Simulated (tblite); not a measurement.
```xyz
14
charge 0, multiplicity 1
C    -1.0513   -1.3186    0.2407
N    -0.1844   -0.1679    0.3959
Si   -0.9864    1.3468    0.6609
Si    1.4508   -0.3763   -0.1565
O     2.3721    0.8973    0.2313
H    -1.4638   -1.3782   -0.7709
H    -1.8830   -1.2637    0.9430
H    -0.4952   -2.2357    0.4303
H    -1.7523    1.7800   -0.5157
H    -1.9024    1.1255    1.7866
H     0.0337    2.3327    1.0057
H     1.5887   -0.4013   -1.6088
H     1.9237   -1.5984    0.5018
H     2.3492    1.2573    1.1135
```

Work out the structure from the coordinates.

The molecule is CH9NOSi2. Its SMILES string is `CN([SiH3])[SiH2]O`. It has no ring. Among its groups: Si–H bond, Si–O bond, Si–N bond. This geometry has C1 symmetry. Coordination, clear cases only: 1 C tetrahedral; 2 Si tetrahedral; 1 O bent.

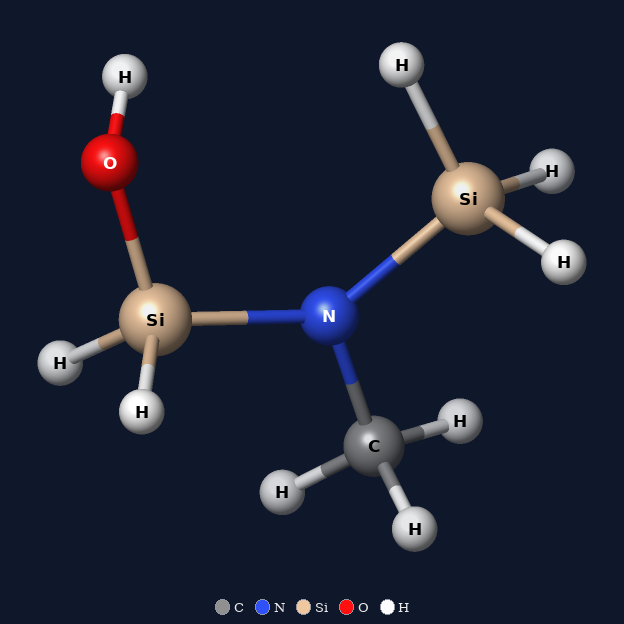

Figure made from data computed with tblite.

Timing: the GFN2-xTB harmonic vibrations run behind this (14 atoms in its input) took 0.29 s of wall time on one thread of Arm Neoverse V2, with a peak memory of 0.18 GiB. The host was shared with other jobs.
